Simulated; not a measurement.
Geometry relaxation, with input and output: WH4Cl2OF2 (part 1 of 2)

The run: geometry relaxation of WH4Cl2OF2. Method and program: RKS PBE0/def2-SVP.

The input holds or restrains some coordinates. It belongs to a series of runs on one base structure; here: pulled along the bonds that form and break, towards end B. Figures and captions count atoms from 1; the log counts them from 0 in places.

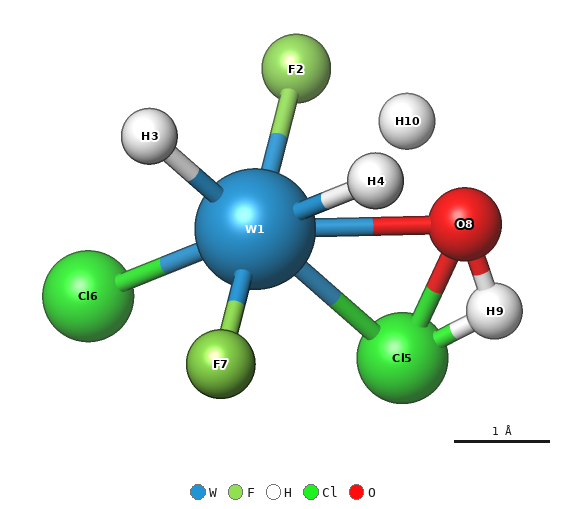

The structure as given in the input (ball-and-stick view, seen at a tilt; atoms are numbered from 1 in the order of the input). Sticks mark near contacts. Bond lengths as drawn: Cl–H 1.21 Å, Cl–O 1.76 Å, Cl–W 2.39 Å, F–W 1.85 to 2.20 Å, H–O 1.01 Å, H–W 1.72 Å and O–W 2.24 Å.

## Input
```yaml
crystal:
  periodic: [false, false, false]
  atoms:
    - { symbol: W, position_ang: [0.0, 0.0, 0.0] }
    - { symbol: F, position_ang: [0.0, 0.0, 2.2] }
    - { symbol: H, position_ang: [1.72, 0.0, 0.0] }
    - { symbol: H, position_ang: [0.0, 1.72, 0.0] }
    - { symbol: Cl, position_ang: [-2.39, 0.0, 0.0] }
    - { symbol: Cl, position_ang: [0.0, -2.39, 0.0] }
    - { symbol: F, position_ang: [0.0, 0.0, -1.85] }
    - { symbol: O, position_ang: [-1.5969, 1.4031, 0.7063] }
    - { symbol: H, position_ang: [-2.4693, 1.1782, 0.2499] }
    - { symbol: H, position_ang: [-0.9515, 0.836, 1.8599] }
basis:
  gaussian: { orbitals: def2-SVP }
hamiltonian:
  xc: pbe0
relax:
  f_tol: 0.15
  max_steps: 25
  restrain:
    - { distance: [0, 7], at: 1.94, k: 30.0 }
    - { distance: [9, 1], at: 0.92, k: 30.0 }
    - { distance: [0, 1], at: 3.05, k: 30.0 }
    - { distance: [9, 7], at: 2.21, k: 30.0 }
```

Run as:
```bash
dft run input.yaml --threads 4 --pin off --max-ram 5120MiB --backend cpu --events-out ev --progress --plain --runs-dir out
```

## What the program printed
```
The last accepted step is kept in [file] (removed where the run ends without a failure and the disk answers)
Engine: dft, aarch64-unknown-linux-gnu
Functional definition: PBE0
  parameter a = 0.25
  parameter kappa = 0.804
  parameter beta = 0.06672455060314922
  exchange = (1 - a)*pbe_x(kappa = kappa, mu = beta*pi^2/3) + a*exact_x
  correlation = pbe_c(beta = beta)
1333 factors; integrals over basis functions are off by at most 3.5e-4 eV
mean field evaluation 1: about -34366.1401 eV, gradient 7.7e1 eV
mean field evaluation 2: about -34107.0434 eV, gradient 2.9e2 eV
mean field evaluation 4: about -34357.6275 eV, gradient 9.3e1 eV
mean field evaluation 8: about -34379.2205 eV, gradient 5.0e0 eV
mean field evaluation 16: about -34379.3754 eV, gradient 4.0e-1 eV
mean field evaluation 32: about -34379.3774 eV, gradient 1.2e-4 eV
mean field -34379.37740645 eV, -1263.4188165081 hartree, gradient 3.6e-5 eV, S^2 0.000000; 2 other end points of the search recorded, 0 dependent functions left out
the calculation of the forces begins
reference -34379.37745935 eV, -1263.4188184522 hartree; 39, 39 occupied and 91, 91 virtual orbitals, 1333 factors
relax step   1: F+E_penalty+E_count = -34379.37740645 eV  Δ(F+E_penalty+E_count) = +0.000e0 eV  max|allowed force component| = 1.797e1 eV/Å  E_restraint = 23.41710792 eV  max|allowed force component, restraints' pulls added| = 2.378e1 eV/Å  Δτ_max = 0.0000 Å  (71 SCF iters, accepted)
  distance W 0 - O 7 = 2.2400 Å
  distance H 9 - F 1 = 1.3115 Å
  distance W 0 - F 1 = 2.2000 Å
  distance H 9 - O 7 = 1.4384 Å
these checks for a lower state are left out or cut short: starts, cluster_reference, orbital_swaps, neighbouring_geometries, increment
1333 factors; integrals over basis functions are off by at most 4.7e-4 eV
mean field -34381.94166987 eV, -1263.5130514508 hartree, gradient 4.8e-6 eV, S^2 0.000000; 0 other end points of the search recorded, 0 dependent functions left out
[... from here on the field's lines of each further geometry are left out, up to the last ...]
relax step   2: F+E_penalty+E_count = -34381.94166987 eV  Δ(F+E_penalty+E_count) = -2.564e0 eV  max|allowed force component| = 1.428e1 eV/Å  E_restraint = 10.11445238 eV  max|allowed force component, restraints' pulls added| = 1.579e1 eV/Å  Δτ_max = 0.1949 Å  (100 SCF iters, accepted)
relax step   3: F+E_penalty+E_count = -34385.49681126 eV  Δ(F+E_penalty+E_count) = -3.555e0 eV  max|allowed force component| = 8.536e0 eV/Å  E_restraint = 2.54900291 eV  max|allowed force component, restraints' pulls added| = 8.575e0 eV/Å  Δτ_max = 0.1948 Å  (56 SCF iters, accepted)
relax step   4: F+E_penalty+E_count = -34387.70927727 eV  Δ(F+E_penalty+E_count) = -2.212e0 eV  max|allowed force component| = 2.940e0 eV/Å  E_restraint = 0.22199362 eV  max|allowed force component, restraints' pulls added| = 2.940e0 eV/Å  Δτ_max = 0.1949 Å  (45 SCF iters, accepted)
relax step   5: F+E_penalty+E_count = -34388.83091967 eV  Δ(F+E_penalty+E_count) = -1.122e0 eV  max|allowed force component| = 2.705e0 eV/Å  E_restraint = 0.01653912 eV  max|allowed force component, restraints' pulls added| = 2.705e0 eV/Å  Δτ_max = 0.1950 Å  (44 SCF iters, accepted)
relax step   6: F+E_penalty+E_count = -34389.65683634 eV  Δ(F+E_penalty+E_count) = -8.259e-1 eV  max|allowed force component| = 3.498e0 eV/Å  E_restraint = 0.00525532 eV  max|allowed force component, restraints' pulls added| = 3.484e0 eV/Å  Δτ_max = 0.1931 Å  (42 SCF iters, accepted)
relax step   7: F+E_penalty+E_count = -34390.10117720 eV  Δ(F+E_penalty+E_count) = -4.443e-1 eV  max|allowed force component| = 2.880e0 eV/Å  E_restraint = 0.01549139 eV  max|allowed force component, restraints' pulls added| = 2.894e0 eV/Å  Δτ_max = 0.1952 Å  (43 SCF iters, accepted)
relax step   8: F+E_penalty+E_count = -34390.39043511 eV  Δ(F+E_penalty+E_count) = -2.893e-1 eV  max|allowed force component| = 4.920e-1 eV/Å  E_restraint = 0.00395936 eV  max|allowed force component, restraints' pulls added| = 7.387e-1 eV/Å  Δτ_max = 0.2000 Å  (42 SCF iters, accepted)
relax step   9: F+E_penalty+E_count = -34390.49045304 eV  Δ(F+E_penalty+E_count) = -1.000e-1 eV  max|allowed force component| = 4.074e-1 eV/Å  E_restraint = 0.00315939 eV  max|allowed force component, restraints' pulls added| = 5.306e-1 eV/Å  Δτ_max = 0.1999 Å  (41 SCF iters, accepted)
relax step  10: F+E_penalty+E_count = -34390.52661407 eV  Δ(F+E_penalty+E_count) = -3.616e-2 eV  max|allowed force component| = 7.552e-1 eV/Å  E_restraint = 0.00118807 eV  max|allowed force component, restraints' pulls added| = 6.021e-1 eV/Å  Δτ_max = 0.1519 Å  (42 SCF iters, accepted)
relax step  11: F+E_penalty+E_count = -34390.54727679 eV  Δ(F+E_penalty+E_count) = -2.066e-2 eV  max|allowed force component| = 3.886e-1 eV/Å  E_restraint = 0.00299933 eV  max|allowed force component, restraints' pulls added| = 2.707e-1 eV/Å  Δτ_max = 0.2000 Å  (42 SCF iters, accepted)
relax step  12: F+E_penalty+E_count = -34390.56396590 eV  Δ(F+E_penalty+E_count) = -1.669e-2 eV  max|allowed force component| = 5.772e-1 eV/Å  E_restraint = 0.00712969 eV  max|allowed force component, restraints' pulls added| = 1.088e0 eV/Å  Δτ_max = 0.1271 Å  (35 SCF iters, accepted)
relax step  13: F+E_penalty+E_count = -34390.57050821 eV  Δ(F+E_penalty+E_count) = -6.542e-3 eV  max|allowed force component| = 3.154e-1 eV/Å  E_restraint = 0.00375252 eV  max|allowed force component, restraints' pulls added| = 2.564e-1 eV/Å  Δτ_max = 0.0329 Å  (39 SCF iters, accepted)
the calculation of the forces begins
reference -34390.57158007 eV, -1263.8301948010 hartree; 39, 39 occupied and 91, 91 virtual orbitals, 1333 factors
relax step  14: F+E_penalty+E_count = -34390.57152805 eV  Δ(F+E_penalty+E_count) = -1.020e-3 eV  max|allowed force component| = 3.101e-1 eV/Å  E_restraint = 0.00308078 eV  max|allowed force component, restraints' pulls added| = 7.695e-2 eV/Å  Δτ_max = 0.0207 Å  (38 SCF iters, accepted)
  distance W 0 - O 7 = 1.9272 Å
  distance H 9 - F 1 = 0.9242 Å
  distance W 0 - F 1 = 3.0473 Å
  distance H 9 - O 7 = 2.2059 Å
1333 factors; integrals over basis functions are off by at most 1.7e-3 eV
mean field evaluation 160: about -34390.5715 eV, gradient 2.2e-5 eV
```

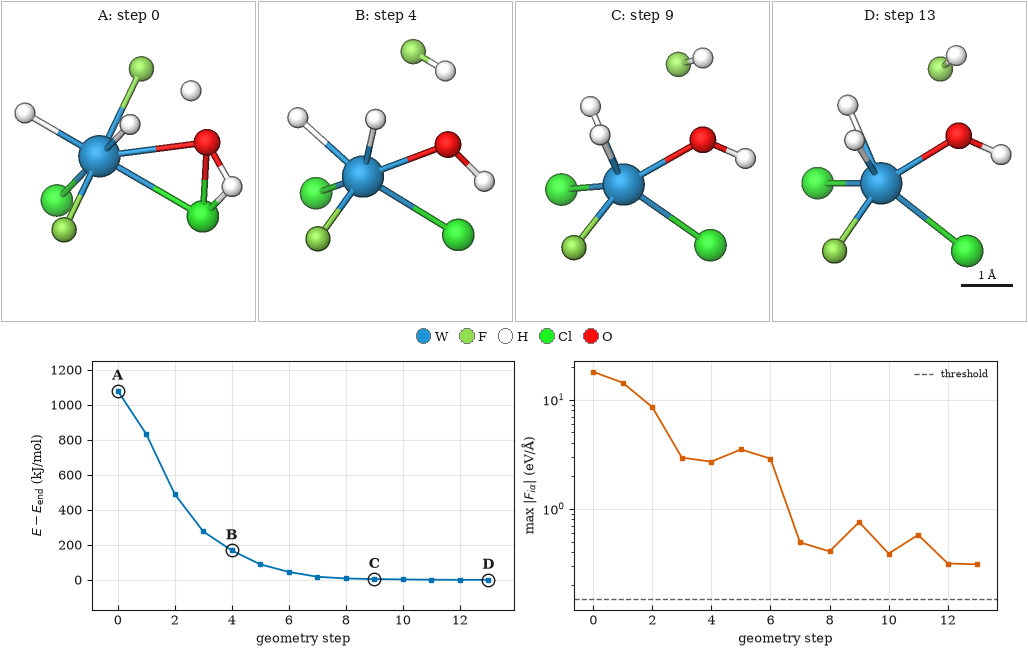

Frames of the restrained relaxation (ball-and-stick view, seen at a tilt) above the curves, on which the letters mark them (the first geometry is step 0 here and step 1 in the log).

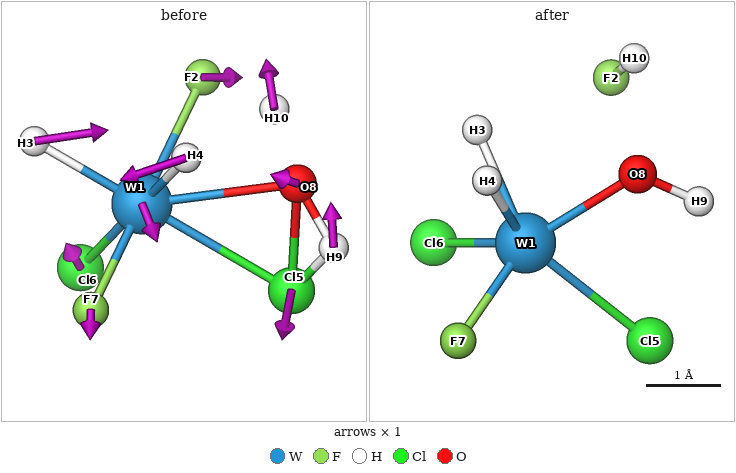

Before (left) and after (right) the restrained relaxation, at one scale (ball-and-stick view, seen at a tilt). The pink arrows give the displacements, at true length. The energy falls by 1080.1 kJ/mol in 13 geometry steps. Largest force component: 18 eV/Å at the start, 0.31 eV/Å at the end. H3 moves most after the best rigid fit: 1.04 Å. By element the largest moves are H 1.04 Å, Cl 0.81 Å, F 0.68 Å, W 0.61 Å, O 0.48 Å. Distances before and after: Cl5–H9 1.207 → 2.417 Å, Cl5–O8 1.760 → 2.813 Å, W1–F2 2.200 → 3.047 Å, F2–H10 1.311 → 0.924 Å. New bonds form: F2–H10 (1.31 → 0.92 Å). Bonds break: Cl5–H9 (1.21 → 2.42 Å), Cl5–O8 (1.76 → 2.81 Å), W1–F2 (2.20 → 3.05 Å). Among the angles that change: H4–W1–Cl6 180.0° → 119.8°, H4–W1–Cl5 90.0° → 146.6°, H3–W1–O8 135.5° → 81.9°. (Atoms are counted from 1 in the order of the input.)

```
mean field -34390.57152805 eV, -1263.8301928894 hartree, gradient 2.2e-5 eV, S^2 0.000000; 1 other end points of the search recorded, 0 dependent functions left out
the calculation of the forces begins
reference -34390.57158007 eV, -1263.8301948010 hartree; 39, 39 occupied and 91, 91 virtual orbitals, 1333 factors
Total energy: -34390.57158007 eV, -1263.8301948010 hartree
Atom 0 at    -0.411314     0.054010    -0.439366 Å, force    -0.133492     0.286102     0.196814 eV/Å
Atom 1 at    -0.551378    -0.124924     2.599431 Å, force     0.007333    -0.179185    -0.047708 eV/Å
Atom 2 at     0.915171     0.424442     0.525567 Å, force    -0.023393     0.038362     0.012016 eV/Å
Atom 3 at     0.644177     1.355772    -0.627401 Å, force     0.006777    -0.007946     0.001013 eV/Å
Atom 4 at    -2.661488    -0.672219    -0.401941 Å, force    -0.032778    -0.023172    -0.013347 eV/Å
Atom 5 at     0.413802    -2.010562     0.038709 Å, force     0.005533    -0.014475     0.015415 eV/Å
Atom 6 at    -0.146567    -0.024277    -2.261466 Å, force    -0.010693    -0.001775     0.008476 eV/Å
Atom 7 at    -1.182158     1.533415     0.525635 Å, force     0.247946    -0.310093    -0.080643 eV/Å
Atom 8 at    -2.128588     1.416702     0.691978 Å, force    -0.045114     0.006257     0.002635 eV/Å
Atom 9 at    -0.579356     0.794941     2.514953 Å, force    -0.022119     0.205924    -0.094671 eV/Å
Dipole moment:     0.040018     0.461153     0.207750 e Å
```

Time and hardware: the PBE0/def2-SVP relaxation behind this (10 atoms in its input) took 60 s of wall time on 4 threads of Arm Neoverse V1, with a peak memory of 0.37 GiB. The host was shared with other jobs. The program was a development build.
